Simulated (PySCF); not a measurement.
**Geometry relaxation, with input and output: H₂**

- system: H₂
- method: RKS PBE0-D4/def2-TZVP, density fitting (PySCF 2.14.0)

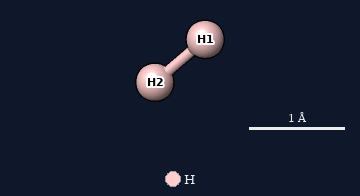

*The structure as given in the input (ball-and-stick view, seen at an oblique angle; atoms are numbered from 1 in the order of the input).*

Bond lengths as drawn: H–H 0.75 Å.

Input file:
```python
import json, numpy as np
from pyscf import gto, scf, dft, mp, cc
EV, BOHR = 27.211386245988, 0.529177210903
mol = gto.M(atom="""
H 1.391653 1.615674 -1.189666
H 1.313758 1.777067 -1.915113
""", basis="def2-tzvp", charge=0, spin=0, max_memory=8670, verbose=0)
def mean_field(mol, dm=None):
    mf = dft.RKS(mol, xc="pbe0").density_fit()
    mf.conv_tol = 1e-9; mf.grids.level = 4
    mf.kernel(dm0=dm)
    if not mf.converged: mf = mf.newton().run(mf.mo_coeff, mf.mo_occ)
    assert mf.converged
    return mf
def d4(mol):
    from pyscf.dispersion.dftd4 import DFTD4Dispersion
    real = gto.M(atom=[(mol.atom_pure_symbol(i), mol.atom_coord(i)) for i in range(2)], unit='B', charge=mol.charge, spin=None, basis='def2-svp', verbose=0)
    r = DFTD4Dispersion(real, xc="pbe0", atm=True).get_dispersion(grad=True); return r["energy"], r["gradient"]
def energy_and_gradient(mol, dm=None):
    mf = mean_field(mol, dm); e, g = d4(mol)
    return mf, (mf.e_tot + e) * EV, (mf.nuc_grad_method().kernel()[:2] + g) * EV / BOHR
out = {}
# rational-function steps on a BFGS-updated Hessian; the first Hessian (eV/A^2) comes from GFN2-xTB
H = np.load("h0.npy"); x = mol.atom_coords(unit="A").ravel(); dm = old = None; trust = 0.2; steps = []
for it in range(90):
    mol.set_geom_(x.reshape(-1, 3), unit="A"); mf, e, g = energy_and_gradient(mol, dm); g = g.ravel(); dm = mf.make_rdm1()
    print(f"relax step {it + 1}: E = {e:.6f} eV, largest force component {abs(g).max():.4f} eV/A", flush=True); steps.append([e, x.reshape(-1, 3).tolist(), (-g).reshape(-1, 3).tolist()])
    if abs(g).max() < 0.008: out['converged'] = True; break
    if old is not None:
        s, z = x - old[0], g - old[1]
        if s @ z > 1e-8: H = H + np.outer(z, z) / (s @ z) - np.outer(H @ s, H @ s) / (s @ H @ s)
        trust = max(0.03, trust / 2) if e > old[2] + 1e-4 else min(0.35, trust * 1.3)
    w, V = np.linalg.eigh(H); w = np.maximum(abs(w), 0.08); f = V.T @ g; M = np.diag(np.append(w, 0.0)); M[-1, :-1] = M[:-1, -1] = f
    dx = V @ (-f / (w - np.linalg.eigvalsh(M)[0])); big = np.linalg.norm(dx.reshape(-1, 3), axis=1).max(); dx *= min(1, trust / big)
    old = (x, g, e); x = x + dx
out.update(energy=e, forces=steps[-1][2], positions=steps[-1][1], steps=steps)
out['s2'] = mf.spin_square()[0]; out['nelec'] = mol.nelec
print(f"Total energy {out['energy']:.6f} eV, <S^2> {out['s2']:.4f}")
json.dump(out, open("out.json", "w"), default=float)
```

Hardware: 4 threads of Arm Neoverse V2, 23 GiB of memory available, shared host.

Command:
```bash
OMP_NUM_THREADS=4 python run.py
```

The program's output:
```
relax step 1: E = -31.790773 eV, largest force component 0.0426 eV/A
relax step 2: E = -31.790799 eV, largest force component 0.0054 eV/A
Total energy -31.790799 eV, <S^2> 0.0000
```

Trajectory as extended XYZ (Å, eV, eV/Å), 2 frames, from step=1 to step=2:
```
2
Properties=species:S:1:pos:R:3:forces:R:3 step=1 energy=-31.79077
H     1.3917    1.6157   -1.1897   -0.0046   0.0095  -0.0426
H     1.3138    1.7771   -1.9151    0.0046  -0.0095   0.0426
2
Properties=species:S:1:pos:R:3:forces:R:3 step=2 energy=-31.79080
H     1.3916    1.6158   -1.1903    0.0006  -0.0012   0.0054
H     1.3138    1.7769   -1.9144   -0.0006   0.0012  -0.0054
```

Summary:

| quantity | value |
| --- | --- |
| outcome | converged |
| total energy | −31.7908 eV |
| largest force (length of the vector) at the end | 0.006 eV/Å |
| wall time | 0.8 s (CPU time 1 s) |
| peak memory | 0.17 GiB |
